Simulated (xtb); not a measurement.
# Energy and gradient calculation, with input and output: C₃H₆GaN (charge +1)

C₃H₆GaN, charge +1, multiplicity 2, computed with GFN0-xTB (xtb 6.7.1).

The geometry is that of the parent species in another charge or spin state. The geometry comes from this level: GFN2-xTB.

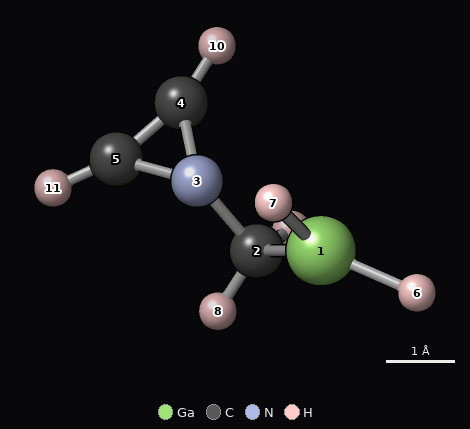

Figure 1. The input geometry (ball-and-stick view, seen at a tilt; atoms are numbered from 1 in the order of the input). Sticks mark near contacts.

### Input (in.coord)
```
$coord angs
     0.0300100     1.8364500    -0.9274400  Ga
     0.8169600     0.0222500    -0.4455900  C
    -0.2952100    -0.1270200     0.5140800  N
    -0.9900800    -1.4365800     0.4774200  C
    -0.1883700    -1.2642300     1.4640400  C
     0.3584800     2.7600000    -2.1966000  H
    -1.0523700     2.4219900     0.0291300  H
     1.7757600     0.0342000     0.0861300  H
     0.8558300    -0.7865500    -1.1850500  H
    -1.6667200    -1.9521200    -0.1552200  H
     0.3557300    -1.5083800     2.3391100  H
$end
```

Run on 1 thread of Intel Xeon @ 2.50GHz (Skylake/Cascade Lake), 64 GiB of memory available, shared host.

Launch command:
```bash
xtb in.coord --gfn 0 --grad -c 1 --uhf 1 -P 1 > out.txt
```

### Output
```
* xtb version 6.7.1
   ID    Z sym.   atoms
    1   31 Ga     1
    2    6 C      2, 4, 5
    3    7 N      3
    4    1 H      6-11

           -------------------------------------------------
          |                Calculation Setup                |
           -------------------------------------------------

          program call               : xtb in.coord --gfn 0 --grad -c 1 --uhf 1 -P 1
          coordinate file            : in.coord
          omp threads                :                     1

molecular fragmentation (1/2 indicates fragments):
11111121111
# atoms in fragment 1/2:    10     1
 fragment masses (1/2) :      124.80        1.01
CMA distance (Bohr)    :   3.769
constraining FC (au)   :  0.0500

           -------------------------------------------------
          |                 G F N 0 - x T B                 |
           -------------------------------------------------

      * Hamiltonian:
        H0-scaling (s, p, d)           2.000000    2.486800    2.270000
        zeta-weighting                 1.000000
      * Dispersion:
        s8                             2.850000
        a1                             0.800000
        a2                             4.600000
        s9                             0.000000
      * Repulsion:
        kExp                           1.500000
        rExp                           1.000000
      * Coulomb:
        alpha                          0.000000
        third order                    atomic
        anisotropic                    false
      * Polar bond correction:
        rad-shift                      0.053700
        strength                      -0.012900
        en-exp                         3.484700
        en-scale                       0.509700

          ...................................................
          :                      SETUP                      :
          :.................................................:
          :  # basis functions                  38          :
          :  # atomic orbitals                  37          :
          :  # shells                           23          :
          :  # electrons                        25          :
          :  electronic temp.          300.0000000     K    :
          :  accuracy                    1.0000000          :
          :  -> integral cutoff          0.2500000E+02      :
          :  -> integral neglect         0.1000000E-07      :
          ...................................................
  Checking positiv definite overlap ...  done.

         #    Occupation            Energy/Eh            Energy/eV
      -------------------------------------------------------------
         1        2.0000           -0.7193953             -19.5757
       ...           ...                  ...                  ...
         7        2.0000           -0.5192862             -14.1305
         8        2.0000           -0.5155368             -14.0285
         9        2.0000           -0.4945406             -13.4571
        10        2.0000           -0.4778677             -13.0034
        11        2.0000           -0.4666672             -12.6987
        12        1.9976           -0.4144418             -11.2775
        13        1.0024           -0.4029497             -10.9648 (HOMO)
        14                         -0.2471295              -6.7247 (LUMO)
        15                         -0.2303045              -6.2669
        16                         -0.1644313              -4.4744
        17                         -0.1394991              -3.7960
        18                         -0.1343367              -3.6555
       ...                                ...                  ...
        37                          1.6061998              43.7069
      -------------------------------------------------------------
                  HL-Gap            0.1558202 Eh            4.2401 eV
             Fermi-level            0.0000000 Eh            0.0000 eV

 EHT (total)                   0 d,  0 h,  0 min,  0.003 sec
 EHT setup                      ...        0 min,  0.000 sec (  2.056%)
 Coordination number            ...        0 min,  0.000 sec (  1.056%)
 EEQ model density              ...        0 min,  0.000 sec (  1.344%)
 D4 Dispersion                  ...        0 min,  0.000 sec (  4.174%)
 Integral evaluation            ...        0 min,  0.001 sec ( 30.270%)
 Cholesky factorization         ...        0 min,  0.000 sec (  1.213%)
 Zeroth order Hamiltonian       ...        0 min,  0.000 sec ( 11.527%)
 Gradient calculation           ...        0 min,  0.001 sec ( 43.185%)

         :::::::::::::::::::::::::::::::::::::::::::::::::::::
         ::                     SUMMARY                     ::
         :::::::::::::::::::::::::::::::::::::::::::::::::::::
         :: total energy             -12.043872348156 Eh    ::
         :: gradient norm              0.086858179629 Eh/a0 ::
         :: HOMO-LUMO gap              4.240084751019 eV    ::
         ::.................................................::
         :: H0 energy                -13.472175643645 Eh    ::
         :: repulsion energy           0.182179582143 Eh    ::
         :: electrostat energy         1.286714693913 Eh    ::
         :: -> Gsolv                   0.000000000000 Eh    ::
         ::    -> Gsasa                0.000000000000 Eh    ::
         ::    -> Gshift               0.000000000000 Eh    ::
         :: dispersion energy         -0.002497866435 Eh    ::
         :: short-range corr.         -0.038093114131 Eh    ::
         :: add. restraining           0.000000000000 Eh    ::
         :: total charge               1.000000000000 e     ::
         :::::::::::::::::::::::::::::::::::::::::::::::::::::

           -------------------------------------------------
          |                Property Printout                |
           -------------------------------------------------

    * Orbital Energies and Occupations

         #    Occupation            Energy/Eh            Energy/eV
      -------------------------------------------------------------
         1        2.0000           -0.7193953             -19.5757
         2        2.0000           -0.6275346             -17.0761
         3        2.0000           -0.6010554             -16.3556
         4        2.0000           -0.5988135             -16.2945
         5        2.0000           -0.5602736             -15.2458
         6        2.0000           -0.5391981             -14.6723
         7        2.0000           -0.5192862             -14.1305
         8        2.0000           -0.5155368             -14.0285
         9        2.0000           -0.4945406             -13.4571
        10        2.0000           -0.4778677             -13.0034
        11        2.0000           -0.4666672             -12.6987
        12        1.9976           -0.4144418             -11.2775
        13        1.0024           -0.4029497             -10.9648 (HOMO)
        14                         -0.2471295              -6.7247 (LUMO)
        15                         -0.2303045              -6.2669
        16                         -0.1644313              -4.4744
        17                         -0.1394991              -3.7960
        18                         -0.1343367              -3.6555
        19                         -0.1246480              -3.3918
        20                         -0.1143685              -3.1121
        21                         -0.1037778              -2.8239
        22                         -0.0952196              -2.5911
        23                         -0.0756171              -2.0576
        24                         -0.0609076              -1.6574
       ...                                ...                  ...
        37                          1.6061998              43.7069
      -------------------------------------------------------------
                  HL-Gap            0.1558202 Eh            4.2401 eV
             Fermi-level            0.0000000 Eh            0.0000 eV

     #   Z          covCN         q      C6AA      α(0)
     1  31 Ga       3.025     0.672   235.861    33.632
     2   6 C        3.614    -0.104    25.650     7.385
     3   7 N        3.097    -0.413    28.698     8.021
     4   6 C        2.817     0.064    28.029     8.647
     5   6 C        2.816     0.092    27.375     8.545
     6   1 H        0.887     0.030     2.594     2.521
     7   1 H        0.903     0.052     2.294     2.370
     8   1 H        0.924     0.147     1.413     1.859
     9   1 H        0.924     0.139     1.467     1.894
    10   1 H        0.927     0.159     1.335     1.806
    11   1 H        0.927     0.162     1.311     1.791

 Mol. C6AA /au·bohr⁶  :       1907.612242
 Mol. C8AA /au·bohr⁸  :      87457.080621
 Mol. α(0) /au        :         78.470337

Wiberg/Mayer (AO) data.
largest (>0.10) Wiberg bond orders for each atom

 ---------------------------------------------------------------------------
     #   Z sym  total        # sym  WBO       # sym  WBO       # sym  WBO
 ---------------------------------------------------------------------------
     1  31 Ga   2.464 --     7 H    0.832     6 H    0.826     2 C    0.554
                             3 N    0.153
     2   6 C    3.798 --     3 N    1.121     9 H    0.956     8 H    0.954
                             1 Ga   0.554
     3   7 N    3.170 --     2 C    1.121     4 C    0.946     5 C    0.906
                             1 Ga   0.153
     4   6 C    3.879 --     5 C    1.838    10 H    0.968     3 N    0.946
     5   6 C    3.843 --     4 C    1.838    11 H    0.969     3 N    0.906
     6   1 H    0.870 --     1 Ga   0.826
     7   1 H    0.870 --     1 Ga   0.832
     8   1 H    0.995 --     2 C    0.954
     9   1 H    0.991 --     2 C    0.956
    10   1 H    0.989 --     4 C    0.968
    11   1 H    0.989 --     5 C    0.969
 ---------------------------------------------------------------------------

Topologies differ in total number of bonds
Writing topology from bond orders to xtbtopo.mol

 dipole moment from electron density (au)
     X       Y       Z
   0.2436  -1.9086   0.6007  total (Debye):    5.123

           -------------------------------------------------
          | TOTAL ENERGY              -12.043872348156 Eh   |
          | GRADIENT NORM               0.086858179629 Eh/α |
          | HOMO-LUMO GAP               4.240084751019 eV   |
           -------------------------------------------------

------------------------------------------------------------------------
------------------------------------------------------------------------
 total:
 *  cpu-time:     0 d,  0 h,  0 min,  0.014 sec
 * ratio c/w:     1.000 speedup
 SCF:
 *  cpu-time:     0 d,  0 h,  0 min,  0.003 sec
 * ratio c/w:     1.000 speedup
```

### Standard error
```
normal termination of xtb
```

### Results in brief

| quantity | value |
| --- | --- |
| outcome | converged |
| electrons treated | 25 |
| total energy | −12.043872 hartree |
| dispersion energy | −0.002498 hartree |
| basis functions | 38 |
| largest force | 3.822 eV/Å |
| peak memory | 0.069 GiB |
